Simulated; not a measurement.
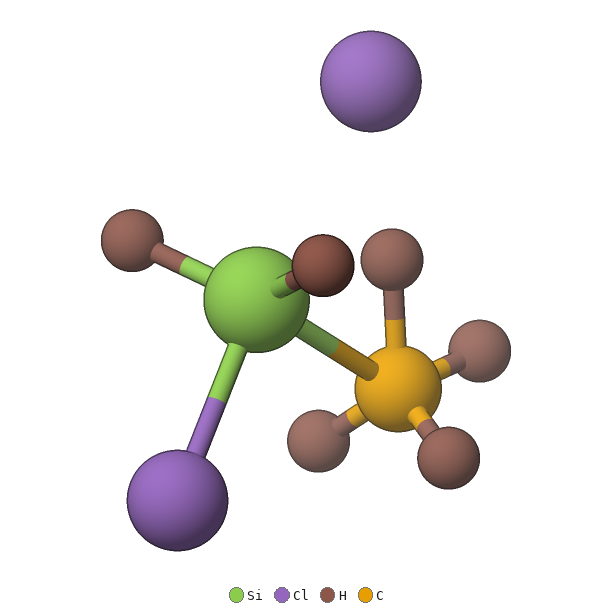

Computed geometry: PBE0-D4/def2-TZVP saddle-point search. Method: RKS PBE0-D4/def2-TZVPP.

Computed properties:

The species is CH6Cl2Si.
- HOMO energy (Kohn–Sham orbital): −8.10 eV
- LUMO energy (Kohn–Sham orbital): −0.93 eV
- HOMO–LUMO gap: 7.16 eV

A run of the PBE0-D4/def2-TZVPP calculation behind this (10 atoms in its input) took 3.4 s on 4 threads of Arm Neoverse V1. The host was shared, and the program was a development build.
